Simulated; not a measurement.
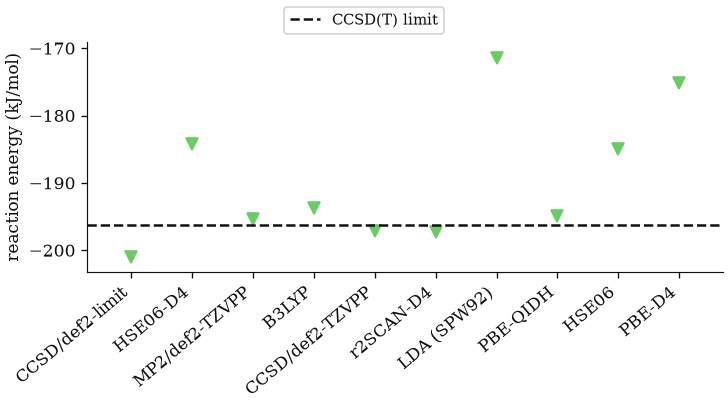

Electronic reaction energy of C₃H₇FMg (C[CH](C)[Mg][F]) + SiH₄O (O[SiH3]) → MgSiH₃OF ([F][Mg][O][SiH3]) + C₃H₈ (CCC) (SMILES in brackets) at several levels (functionals in def2-TZVPP unless a basis is named), isolated molecules at PBE0-D4 triple-zeta geometries, minima by their frequencies, no zero-point or thermal terms. The line is frozen-core CCSD(T) at the basis limit (MP2 extrapolated from triple and quadruple zeta, plus CCSD(T) less MP2 in a smaller set). PBE-QIDH holds a correlation term that converges slowly with the basis, so part of the distance to the limit is basis error. No dispersion term is added to B3LYP, PBE-QIDH and HSE06. The distance of MP2/def2-TZVPP and CCSD/def2-TZVPP to the limit includes basis error.

What do zero-point energy and temperature add?

Zero-point change 5.9 kJ/mol; at 298.15 K and 1 bar the CCSD(T) limit plus thermal terms gives an enthalpy of reaction of −191.2 and a free energy of −186.7 kJ/mol (harmonic PBE0-D4 modes, ideal gas).

Give the values.

| level | kJ/mol | less CCSD(T) limit |
| --- | --- | --- |
| CCSD/def2-limit | −200.9 | −4.7 |
| HSE06-D4 | −184.2 | 12.1 |
| MP2/def2-TZVPP | −195.3 | 0.9 |
| B3LYP | −193.7 | 2.5 |
| CCSD/def2-TZVPP | −197.1 | −0.9 |
| r2SCAN-D4 | −197.4 | −1.1 |
| LDA (SPW92) | −171.4 | 24.8 |
| PBE-QIDH | −194.8 | 1.4 |
| HSE06 | −185.0 | 11.3 |
| PBE-D4 | −175.2 | 21.1 |
| CCSD(T) limit | −196.3 | 0.0 |

Caveats: outer-core shells are correlated without core-valence functions, which makes the correlated values less sure; one conformer of each flexible molecule.
